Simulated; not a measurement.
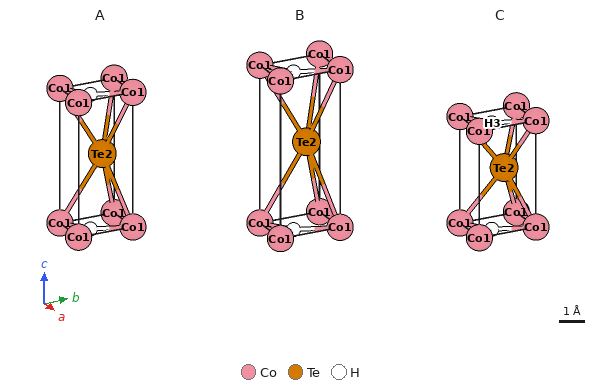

3 geometries from one relaxation of a crystal of CoTeH (a generated structure, set up in P-6m2) (coarse preliminary run), in shuffled order. Style: ball-and-stick. Shown: the cell of the calculation, slightly off an axis.

The calculation used an electronic-structure code, DFT PBE, scalar-relativistic, plane waves, PAW. (plane-wave cutoff 420 eV; k-point mesh 6 × 6 × 4; occupations gaussian; smearing width 0.1 eV; collinear spin; cell and atoms relaxed; force threshold 0.04 eV/Å; at most 70 steps)

> Order the frames from highest to lowest energy.

B, A, C. They are steps 0, 4, 14, at +1.197 eV per cell of the calculation, +0.369 eV per cell of the calculation relative to the last. Over 11 accepted moves (14 points after the start) the energy falls by 1.197 eV per cell of the calculation. All forces vanish by symmetry, so only the cell relaxes. The pressure goes from −10.11 to −0.05 GPa. The line search rejected the trial steps at points 10, 12 of the run. At 1 point the geometry stayed and the basis and grid were re-selected for the new cell (energy shift of 5.9 meV per cell of the calculation at most each time). The atoms keep their places relative to the cell (all moves are under 0.005 Å). The drawn cell changes as follows: a = b 3.346 → 3.171 Å (−5.2 %), c 6.454 → 4.356 Å (−32.5 %); the volume changes by −39.4 %. Some distances before and after: Co1–Te2 3.761 → 2.845 Å, Te2–Te2 3.346 → 3.171 Å, Co1–H3 1.932 → 1.831 Å. The space group stays P-6m2 (No. 187). The program noted that the starting moments weren't kept. The run may lie on a higher electronic state than the lowest, so the end point isn't shown to be the ground-state structure. Cost: 2.3 min on 1 thread of Arm Neoverse V2 (shared host), peak memory 0.36 GiB.
